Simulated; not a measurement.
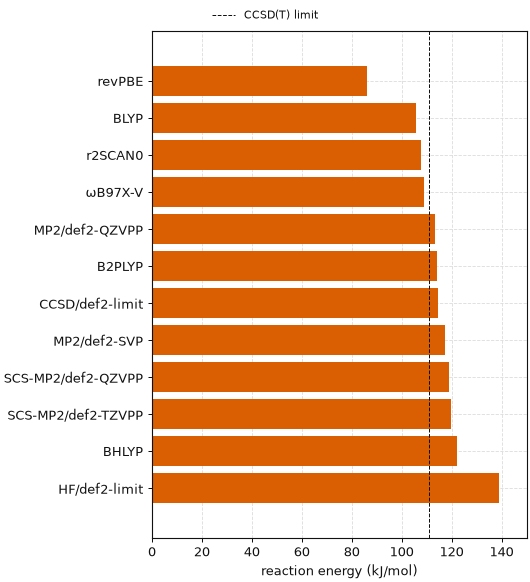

Electronic reaction energy of Si₂H₄O₂F₂ (O[SiH](F)O[SiH2]F) + PH₃ (P) → SiPH₄F (F[SiH2]P) + SiH₃O₂F (O[SiH](O)F) (SMILES in brackets) at several levels (functionals in def2-TZVPP unless a basis is named), isolated molecules at PBE0-D4 triple-zeta geometries, minima by their frequencies, no zero-point or thermal terms. The line is frozen-core CCSD(T) at the basis limit (MP2 extrapolated from triple and quadruple zeta, plus CCSD(T) less MP2 in a smaller set). B2PLYP holds a correlation term that converges slowly with the basis, so part of the distance to the limit is basis error. No dispersion term is added to revPBE, BLYP, r2SCAN0, B2PLYP and BHLYP. The distance of MP2/def2-QZVPP, MP2/def2-SVP, SCS-MP2/def2-QZVPP and SCS-MP2/def2-TZVPP to the limit includes basis error.

Q: Which level comes closest to the line (CCSD(T) limit), and which misses most?

A: Closest ωB97X-V (109.0 kJ/mol), against 110.8 kJ/mol; farthest HF/def2-limit (138.9 kJ/mol).

Q: Give the values.

A:
```tsv
level	kJ/mol	less CCSD(T) limit
revPBE	85.9	−24.9
BLYP	105.7	−5.1
r2SCAN0	107.5	−3.3
ωB97X-V	109.0	−1.8
MP2/def2-QZVPP	113.5	2.7
B2PLYP	114.3	3.5
CCSD/def2-limit	114.5	3.7
MP2/def2-SVP	117.4	6.6
SCS-MP2/def2-QZVPP	118.9	8.1
SCS-MP2/def2-TZVPP	119.9	9.1
BHLYP	122.0	11.2
HF/def2-limit	138.9	28.1
CCSD(T) limit	110.8	0.0
```

Note: one conformer of each flexible molecule.
